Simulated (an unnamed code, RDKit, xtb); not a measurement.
# C3H7GeO: which of the isomers drawn lies lowest?, part 2 of 2

A sample of isomers of C3H7GeO is drawn. Aim: find which of them has the lowest free energy at 298.15 K, then its properties. The sample is small against all isomers, and the most stable one of this formula need not be in it. One structure proposed beforehand is put among the starts (marked given), to see whether the search confirms or beats it.

xtb, the unnamed code and PySCF; isolated molecules.

### Step 7. Harmonic analysis of the finalists

The lowest few in one piece go on as finalists (c145c, c775a drop out). In this search the thermal terms come from GFN2-xTB at its own nearest minimum. The first, c145b:

The input, start.xyz:

```xyz
12
c145b
C     -1.323159     0.406657    -0.879564
C      0.008786     1.152415    -1.123793
C      0.445109     1.669844     0.263817
Ge    -0.835612     0.324065     1.050399
O     -2.169693     1.084249     1.987049
H     -1.484099    -0.503968    -1.470857
H     -2.209806     1.055242    -0.965547
H      0.762187     0.446514    -1.507182
H     -0.083957     1.960628    -1.870675
H      0.054727     2.673442     0.497848
H      1.520548     1.637332     0.481627
H     -1.913970     1.314653     2.887436
```

Launch:

```bash
xtb start.xyz --gfn 2 --ohess tight --uhf 1
```

Standard output, shortened:

```text
* xtb version 6.7.1
[...]
          :  # basis functions                  33          :
[...]
          :  # electrons                        29          :
[...]
          :  Hamiltonian                  GFN2-xTB          :
[...]
          :  net charge                          0          :
          :  unpaired electrons                  1          :
[...]
   *** convergence criteria satisfied after 12 iterations ***
[...]
   *** GEOMETRY OPTIMIZATION CONVERGED AFTER 10 ITERATIONS ***
[...]
   *** convergence criteria satisfied after 3 iterations ***
[...]
         ::                     SUMMARY                     ::
         :::::::::::::::::::::::::::::::::::::::::::::::::::::
         :: total energy             -15.956535264298 Eh    ::
         :: gradient norm              0.000475450267 Eh/a0 ::
         :: HOMO-LUMO gap              4.757730665390 eV    ::
         ::.................................................::
         :: SCC energy               -16.112866129522 Eh    ::
         :: -> isotropic ES            0.019281157016 Eh    ::
         :: -> anisotropic ES          0.002465819822 Eh    ::
         :: -> anisotropic XC          0.006001251698 Eh    ::
         :: -> dispersion             -0.007064404174 Eh    ::
         :: repulsion energy           0.156330865224 Eh    ::
         :: add. restraining           0.000000000000 Eh    ::
         :: total charge               0.000000000000 e     ::
         :::::::::::::::::::::::::::::::::::::::::::::::::::::
[...]
        15        1.0000           -0.3293361              -8.9617 (HOMO)
        16                         -0.1544928              -4.2040 (LUMO)
[...]
molecular dipole:
                 x           y           z       tot (Debye)
 q only:        0.446      -0.178       0.303
   full:        0.534       0.170      -0.002       1.424
molecular quadrupole (traceless):
[...]
          | TOTAL ENERGY              -15.956535264297 Eh   |
          | TOTAL ENTHALPY            -15.857713213272 Eh   |
          | TOTAL FREE ENERGY         -15.896656575531 Eh   |
          | GRADIENT NORM               0.000475457441 Eh/α |
[...]
```

### Step 8. Zero-point energy and free-energy terms

As xtb prints them, at 298.15 K, with its own treatment of low modes:

| label | SMILES | spin | lowest mode (cm⁻¹) | zero-point (kcal/mol) | G − E (kcal/mol) |
| --- | --- | --- | --- | --- | --- |
| c145b | [OH][Ge]1[CH2]C[CH2]1 | doublet | 121 | 57.0 | 37.6 |
| c950a | [CH2][CH][CH2][GeH][OH] ‡ | doublet | 55 | 52.9 | 32.4 |
| c006a | [CH2][CH][CH2][GeH][OH] ‡ | doublet | 50 | 53.3 | 32.9 |

‡ marks the bonded skeleton alone, with all bonds drawn single: no Lewis structure was assigned that passes a check against the bond lengths.

### Step 9. Last filter: a higher level

Single points at PBE0-D4/def2-TZVP on the refined geometries decide the order.

c145b, PBE0-D4/def2-TZVP:

The input, input.yaml:

```yaml
crystal:
  periodic: [false, false, false]
  atoms:
    - {symbol: C, position_ang: [-1.323159, 0.406657, -0.879564]}
    - {symbol: C, position_ang: [0.008786, 1.152415, -1.123793]}
    - {symbol: C, position_ang: [0.445109, 1.669844, 0.263817]}
    - {symbol: Ge, position_ang: [-0.835612, 0.324065, 1.050399]}
    - {symbol: O, position_ang: [-2.169693, 1.084249, 1.987049]}
    - {symbol: H, position_ang: [-1.484099, -0.503968, -1.470857]}
    - {symbol: H, position_ang: [-2.209806, 1.055242, -0.965547]}
    - {symbol: H, position_ang: [0.762187, 0.446514, -1.507182]}
    - {symbol: H, position_ang: [-0.083957, 1.960628, -1.870675]}
    - {symbol: H, position_ang: [0.054727, 2.673442, 0.497848]}
    - {symbol: H, position_ang: [1.520548, 1.637332, 0.481627]}
    - {symbol: H, position_ang: [-1.913970, 1.314653, 2.887436]}
basis:
  gaussian:
    orbitals: def2-TZVP
magnetization:
  spin_polarized: true
  initial_magnetization: 1
hamiltonian:
  xc: pbe0
  dispersion: d4
```

Launch:

```bash
dft run input.yaml --threads 2 --pin off --max-ram 4350MiB --events-out events.jsonl --progress --plain --runs-dir runs
```

Standard output:

```text
Warning: RAYON_NUM_THREADS=2 ignored (pool sized by the plan → 2); use --threads N
[... 2 set-up lines as earlier in the session ...]
  parameter a = 0.25
  parameter kappa = 0.804
  parameter beta = 0.06672455060314922
  exchange = (1 - a)*pbe_x(kappa = kappa, mu = beta*pi^2/3) + a*exact_x
  correlation = pbe_c(beta = beta)
1400 factors; their error is unknown
mean field evaluation 1: about -61763.2594 eV, gradient 6.0e1 eV
mean field evaluation 2: about -61738.2987 eV, gradient 9.5e1 eV
mean field evaluation 4: about -61778.0553 eV, gradient 7.8e0 eV
mean field evaluation 8: about -61778.3059 eV, gradient 1.2e-1 eV
mean field evaluation 16: about -61778.5609 eV, gradient 1.0e-3 eV
mean field -61778.56090521 eV, -2270.3202382538 hartree, gradient 8.4e-5 eV, S^2 0.753425; 0 other end points of the search recorded, 0 dependent functions left out
reference -61778.56093637 eV, -2270.3202393990 hartree; 33, 32 occupied and 181, 182 virtual orbitals, 1400 factors
Total energy: -61778.77979886 eV, -2270.3282824471 hartree
```

Wall time 7.2 s (2 threads of Intel Xeon Platinum 8488C (Sapphire Rapids), shared host); peak memory 0.79 GiB.

### Step 10. c950a at PBE0-D4/def2-TZVP

The input, input.yaml:

```yaml
crystal:
  periodic: [false, false, false]
  atoms:
    - symbol: C
      position_ang: [-0.702492, 0.414436, 1.486187]
    - symbol: C
      position_ang: [-0.279429, -0.973137, 1.166695]
    - symbol: C
      position_ang: [0.963941, -1.452439, 1.307796]
    - symbol: Ge
      position_ang: [-0.370254, 1.506164, -0.140590]
    - symbol: O
      position_ang: [1.401204, 1.768999, -0.040501]
    - symbol: H
      position_ang: [-1.760934, 0.488117, 1.771008]
    - symbol: H
      position_ang: [-0.084929, 0.878804, 2.269403]
    - symbol: H
      position_ang: [-1.049063, -1.626846, 0.737900]
    - symbol: H
      position_ang: [1.772365, -0.829241, 1.701984]
    - symbol: H
      position_ang: [1.210803, -2.478077, 1.023509]
    - symbol: H
      position_ang: [-0.666094, 0.659343, -1.427736]
    - symbol: H
      position_ang: [1.799736, 1.963792, -0.895508]
basis:
  gaussian:
    orbitals: def2-TZVP
magnetization:
  spin_polarized: true
  initial_magnetization: 1
hamiltonian:
  xc: {name: PBE0}
  dispersion: d4
```

Launch:

```bash
dft run input.yaml --threads 2 --pin off --max-ram 4350MiB --events-out events.jsonl --progress --plain --runs-dir runs
```

Standard output, shortened:

```text
Warning: RAYON_NUM_THREADS=2 ignored (pool sized by the plan → 2); use --threads N
[... 7 set-up lines as earlier in the session ...]
1400 factors; their error is unknown
mean field evaluation 1: about -61760.9993 eV, gradient 6.1e1 eV
mean field evaluation 2: about -61712.0728 eV, gradient 1.1e2 eV
mean field evaluation 4: about -61777.5935 eV, gradient 8.0e0 eV
mean field evaluation 8: about -61777.9076 eV, gradient 1.2e-1 eV
mean field evaluation 16: about -61778.1691 eV, gradient 3.9e-3 eV
mean field -61778.16912026 eV, -2270.3058404225 hartree, gradient 4.5e-5 eV, S^2 0.756833; 0 other end points of the search recorded, 0 dependent functions left out
reference -61778.16915178 eV, -2270.3058415808 hartree; 33, 32 occupied and 181, 182 virtual orbitals, 1400 factors
Total energy: -61778.39214226 eV, -2270.3140363298 hartree
```

Run time: 7.8 s. Hardware: 2 threads of Intel Xeon Platinum 8488C (Sapphire Rapids), shared host; peak memory 0.78 GiB.

### Step 11. Free energies and the winner

Energies in kcal/mol from c145b; G adds the thermal terms to the PBE0-D4/def2-TZVP energy. The columns left of the relaxed level are at the tight-binding geometries.

| label | SMILES | spin | GFN2-xTB | HF/STO-3G | r2SCAN-D4/def2-SVP | PBE0-D3(BJ)/def2-SVP | PBE0-D4/def2-TZVP | G | share at equilibrium |
| --- | --- | --- | --- | --- | --- | --- | --- | --- | --- |
| c145b | [OH][Ge]1[CH2]C[CH2]1 | doublet | 0.0 | 0.0 | 0.0 | 0.0 | 0.0 | 0.0 | 99.8 % |
| c950a | [CH2][CH][CH2][GeH][OH] ‡ | doublet | 10.8 | 31.5 | 9.2 | 9.3 | 8.9 | 3.8 | 0.2 % |
| c006a | [CH2][CH][CH2][GeH][OH] ‡ | doublet | 10.5 | 28.9 | 9.7 | 9.6 | 9.3 | 4.6 | < 0.1 % |

‡ marks the bonded skeleton alone, with all bonds drawn single: no Lewis structure was assigned that passes a check against the bond lengths.

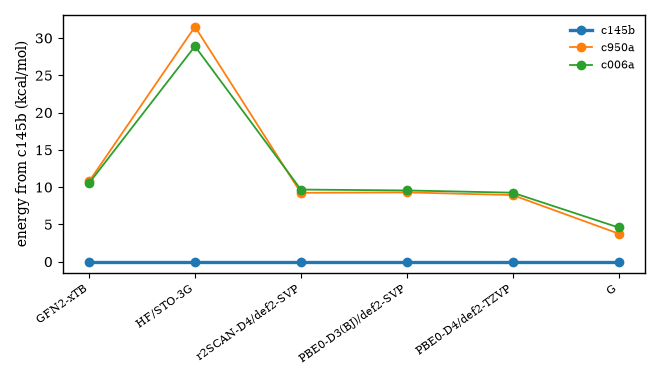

The finalists at each level, measured from c145b.

Lowest found: c145b, `[OH][Ge]1[CH2]C[CH2]1`, a doublet. Bond lengths: C1–C2 1.546 Å, C2–C3 1.544 Å, C1–Ge4 1.992 Å, C3–Ge4 2.017 Å, Ge4–O5 1.799 Å, C1–H6 1.098 Å, C1–H7 1.102 Å, C2–H8 1.101 Å, C2–H9 1.104 Å, C3–H10 1.102 Å, C3–H11 1.098 Å, O5–H12 0.964 Å. Some angles: C1–C2–C3 105.3°, C2–C1–Ge4 87.8°, C2–C3–Ge4 87.0°, C1–Ge4–C3 75.5°, C1–Ge4–O5 107.8°, C3–Ge4–O5 113.1°, C1–C2–H8 109.6°, C1–C2–H9 112.8°, C3–C2–H8 109.5°, C3–C2–H9 112.7°.

```xyz
12

C    -1.3232    0.4067   -0.8796
C     0.0088    1.1524   -1.1238
C     0.4451    1.6698    0.2638
Ge   -0.8356    0.3241    1.0504
O    -2.1697    1.0842    1.9870
H    -1.4841   -0.5040   -1.4709
H    -2.2098    1.0552   -0.9655
H     0.7622    0.4465   -1.5072
H    -0.0840    1.9606   -1.8707
H     0.0547    2.6734    0.4978
H     1.5205    1.6373    0.4816
H    -1.9140    1.3147    2.8874
```

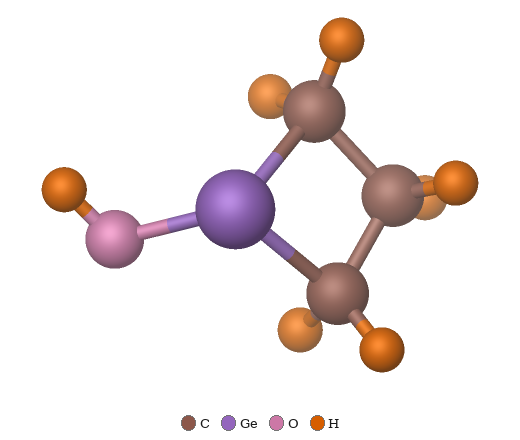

The lowest structure found, seen from a chosen angle (carbon brown, germanium purple, oxygen pink, hydrogen orange).

### Step 12. Density, orbitals and dipole (PBE0/def2-SVPD)

The input, input.yaml:

```yaml
crystal:
  periodic: [false, false, false]
  atoms:
    - {symbol: C, position_ang: [-1.323159, 0.406657, -0.879564]}
    - {symbol: C, position_ang: [0.008786, 1.152415, -1.123793]}
    - {symbol: C, position_ang: [0.445109, 1.669844, 0.263817]}
    - {symbol: Ge, position_ang: [-0.835612, 0.324065, 1.050399]}
    - {symbol: O, position_ang: [-2.169693, 1.084249, 1.987049]}
    - {symbol: H, position_ang: [-1.484099, -0.503968, -1.470857]}
    - {symbol: H, position_ang: [-2.209806, 1.055242, -0.965547]}
    - {symbol: H, position_ang: [0.762187, 0.446514, -1.507182]}
    - {symbol: H, position_ang: [-0.083957, 1.960628, -1.870675]}
    - {symbol: H, position_ang: [0.054727, 2.673442, 0.497848]}
    - {symbol: H, position_ang: [1.520548, 1.637332, 0.481627]}
    - {symbol: H, position_ang: [-1.913970, 1.314653, 2.887436]}
basis:
  gaussian: {orbitals: def2-SVPD}
hamiltonian: {xc: {name: PBE0}}
magnetization: {spin_polarized: true, initial_magnetization: 1}
output: {forces: true, orbitals: {seedname: orbitals}}
```

Launch:

```bash
dft run input.yaml --threads 2 --pin off --max-ram 4350MiB --events-out events.jsonl --progress --plain --runs-dir runs
```

Standard output, shortened:

```text
Warning: RAYON_NUM_THREADS=2 ignored (pool sized by the plan → 2); use --threads N
[... 2 set-up lines as earlier in the session ...]
[...]
1584 factors; their error is unknown
[...]
mean field -61765.92354328 eV, -2269.8558237688 hartree, gradient 4.5e-5 eV, S^2 0.753193; 0 other end points of the search recorded, 0 dependent functions left out
[...]
reference -61765.92358159 eV, -2269.8558251768 hartree; 33, 32 occupied and 144, 145 virtual orbitals, 1584 factors
Total energy: -61765.92358159 eV, -2269.8558251768 hartree
Atom 0 at    -1.323159     0.406657    -0.879564 Å, force    -0.098053    -0.061108    -0.034662 eV/Å
Atom 1 at     0.008786     1.152415    -1.123793 Å, force     0.040404    -0.012561    -0.051584 eV/Å
Atom 2 at     0.445109     1.669844     0.263817 Å, force     0.056205     0.073448     0.072188 eV/Å
Atom 3 at    -0.835612     0.324065     1.050399 Å, force     0.208662    -0.117788    -0.205464 eV/Å
Atom 4 at    -2.169693     1.084249     1.987049 Å, force    -0.063609     0.131601     0.255680 eV/Å
Atom 5 at    -1.484099    -0.503968    -1.470857 Å, force     0.020414     0.061664     0.031123 eV/Å
Atom 6 at    -2.209806     1.055242    -0.965547 Å, force     0.044091    -0.018964    -0.011014 eV/Å
Atom 7 at     0.762187     0.446514    -1.507182 Å, force    -0.036179     0.034415     0.016357 eV/Å
Atom 8 at    -0.083957     1.960628    -1.870675 Å, force    -0.006280    -0.036533     0.047558 eV/Å
Atom 9 at     0.054727     2.673442     0.497848 Å, force     0.021676    -0.042574    -0.021549 eV/Å
Atom 10 at     1.520548     1.637332     0.481627 Å, force    -0.071674    -0.008845    -0.024532 eV/Å
Atom 11 at    -1.913970     1.314653     2.887436 Å, force    -0.115656    -0.002757    -0.074101 eV/Å
Dipole moment:     0.297407     0.047703    -0.017851 e Å
```

It took 8.4 s on 2 threads of Intel Xeon Platinum 8488C (Sapphire Rapids), shared host; peak memory 0.69 GiB.

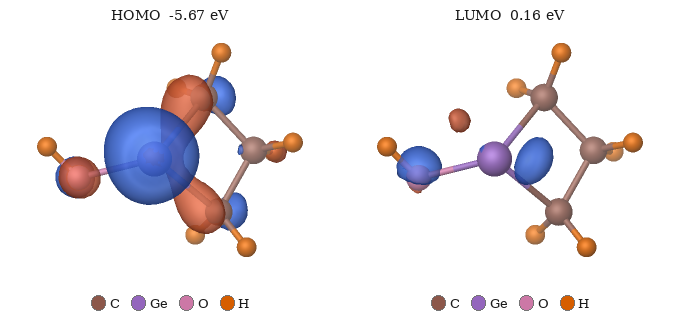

Frontier orbitals of this run (spin up), surfaces at ±0.2 Å^-3/2.

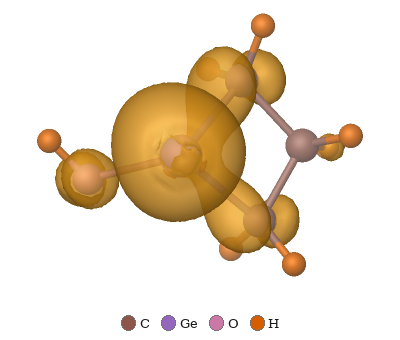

Spin density, surfaces at ±0.03 e/Å³.

### Step 13. The cation at the same geometry (PBE0/def2-SVPD)

Changes to input.yaml since step 12:

```diff
@@ -16,5 +16,6 @@
 basis:
-  gaussian: {orbitals: def2-SVPD}
-hamiltonian: {xc: {name: PBE0}}
-magnetization: {spin_polarized: true, initial_magnetization: 1}
-output: {forces: true, orbitals: {seedname: orbitals}}
+  gaussian:
+    orbitals: def2-SVPD
+total_charge: 1
+hamiltonian:
+  xc: pbe0
```

Launch:

```bash
dft run input.yaml --threads 2 --pin off --max-ram 4350MiB --events-out events.jsonl --progress --plain --runs-dir runs
```

Standard output, shortened:

```text
Warning: RAYON_NUM_THREADS=2 ignored (pool sized by the plan → 2); use --threads N
[... 7 set-up lines as earlier in the session ...]
1584 factors; their error is unknown
mean field evaluation 1: about -61735.7444 eV, gradient 9.9e1 eV
mean field evaluation 2: about -61670.9911 eV, gradient 1.9e2 eV
mean field evaluation 4: about -61756.7794 eV, gradient 2.4e1 eV
mean field evaluation 8: about -61758.1224 eV, gradient 2.1e-1 eV
mean field evaluation 16: about -61758.2804 eV, gradient 3.9e-4 eV
mean field -61758.28038338 eV, -2269.5749428232 hartree, gradient 1.4e-5 eV, S^2 0.000000; 0 other end points of the search recorded, 0 dependent functions left out
reference -61758.28042099 eV, -2269.5749442055 hartree; 32, 32 occupied and 145, 145 virtual orbitals, 1584 factors
Total energy: -61758.28042099 eV, -2269.5749442055 hartree
```

Wall time 3.3 s (2 threads of Intel Xeon Platinum 8488C (Sapphire Rapids), shared host); peak memory 0.45 GiB.

Difference from the parent: 7.64 eV. Only this spin of the product was run; a higher spin can lie lower.

### Step 14. The anion at the same geometry (PBE0/def2-SVPD)

Changes to input.yaml since step 13:

```diff
@@ -16,6 +16,5 @@
 basis:
-  gaussian:
-    orbitals: def2-SVPD
-total_charge: 1
-hamiltonian:
-  xc: pbe0
+  gaussian: {orbitals: def2-SVPD}
+total_charge: -1
+hamiltonian: {xc: pbe0}
+scf: {lower_state_search: off}
```

Launch:

```bash
dft run input.yaml --threads 2 --pin off --max-ram 4350MiB --events-out events.jsonl --progress --plain --runs-dir runs
```

Standard output, shortened:

```text
Warning: RAYON_NUM_THREADS=2 ignored (pool sized by the plan → 2); use --threads N
[... 2 set-up lines as earlier in the session ...]
[...]
1584 factors; their error is unknown
[...]
mean field -61766.84461348 eV, -2269.8896724745 hartree, gradient 1.6e-6 eV, S^2 0.000000; 0 other end points of the search recorded, 0 dependent functions left out
reference -61766.84465121 eV, -2269.8896738608 hartree; 33, 33 occupied and 144, 144 virtual orbitals, 1584 factors
Total energy: -61766.84465121 eV, -2269.8896738608 hartree
Checks for a lower state left out: stability, starts, cluster_reference, orbital_swaps, neighbouring_geometries, increment
```

Run time: 2.1 s. Hardware: 2 threads of Intel Xeon Platinum 8488C (Sapphire Rapids), shared host; peak memory 0.45 GiB.

Parent less the species with the added electron: 0.92 eV.

### Step 15. The quartet at the same geometry (PBE0/def2-SVPD)

Changes to input.yaml since step 14:

```diff
@@ -17,4 +17,3 @@
   gaussian: {orbitals: def2-SVPD}
-total_charge: -1
+magnetization: {spin_polarized: true, initial_magnetization: 3}
 hamiltonian: {xc: pbe0}
-scf: {lower_state_search: off}
```

Launch:

```bash
dft run input.yaml --threads 2 --pin off --max-ram 4350MiB --events-out events.jsonl --progress --plain --runs-dir runs
```

Standard output, shortened:

```text
Warning: RAYON_NUM_THREADS=2 ignored (pool sized by the plan → 2); use --threads N
[... 7 set-up lines as earlier in the session ...]
1584 factors; their error is unknown
mean field evaluation 1: about -61749.8588 eV, gradient 4.8e1 eV
mean field evaluation 2: about -61709.2006 eV, gradient 1.0e2 eV
mean field evaluation 4: about -61759.4448 eV, gradient 7.8e0 eV
mean field evaluation 8: about -61759.7858 eV, gradient 2.8e-1 eV
mean field evaluation 16: about -61759.9557 eV, gradient 1.9e-2 eV
mean field evaluation 32: about -61759.9557 eV, gradient 3.2e-5 eV
mean field -61759.95570923 eV, -2269.6365099126 hartree, gradient 6.1e-6 eV, S^2 3.759062; 7 other end points of the search recorded, 0 dependent functions left out
reference -61759.95575187 eV, -2269.6365114798 hartree; 34, 31 occupied and 143, 146 virtual orbitals, 1584 factors
Total energy: -61759.95575187 eV, -2269.6365114798 hartree
```

Run time: 17 s. Hardware: 2 threads of Intel Xeon Platinum 8488C (Sapphire Rapids), shared host; peak memory 0.7 GiB.

It lies 5.97 eV above the doublet.

### Step 16. Results

The summary covers parts 1 to 2.

| quantity | value |
| --- | --- |
| lowest structure found | [OH][Ge]1[CH2]C[CH2]1, doublet |
| next finalist | [CH2][CH][CH2][GeH][OH] ‡, doublet, 3.8 kcal/mol higher in G |
| share at equilibrium, among the finalists | 99.8 % |
| funnel | 89 starts, 77 minima at GFN2-xTB, 7 screening runs, 5 relaxed, 3 ranked |
| dipole moment (PBE0/def2-SVPD) | 1.45 D |
| HOMO energy (highest over α and β) (PBE0/def2-SVPD) | -5.67 eV |
| LUMO energy (lowest over α and β) (PBE0/def2-SVPD) | -2.67 eV |
| vertical ionisation energy (to the singlet cation) | 7.64 eV |
| vertical electron affinity | 0.92 eV |
| vertical quartet less doublet | +5.97 eV |

What this shows: The search ends on `[OH][Ge]1[CH2]C[CH2]1`. The margin, 3.8 kcal/mol, is modest. r2SCAN-D4/def2-SVP and PBE0-D3(BJ)/def2-SVP already put its bonding pattern lowest among the structures in one piece; GFN2-xTB and HF/STO-3G favour the doublet [CH3][CH2][CH2][Ge][O] ‡ (c145c, not a finalist). One minimum inside the window was never screened. The search beats the structure proposed beforehand. The search is not exhaustive (a finite list of starts, one conformer a finalist), so a lower isomer can't be ruled out. Only 40 drawn patterns were tried, so whole families of isomers are missing, and the result ranks this sample alone.

‡ marks the bonded skeleton alone, with all bonds drawn single: no Lewis structure was assigned that passes a check against the bond lengths.
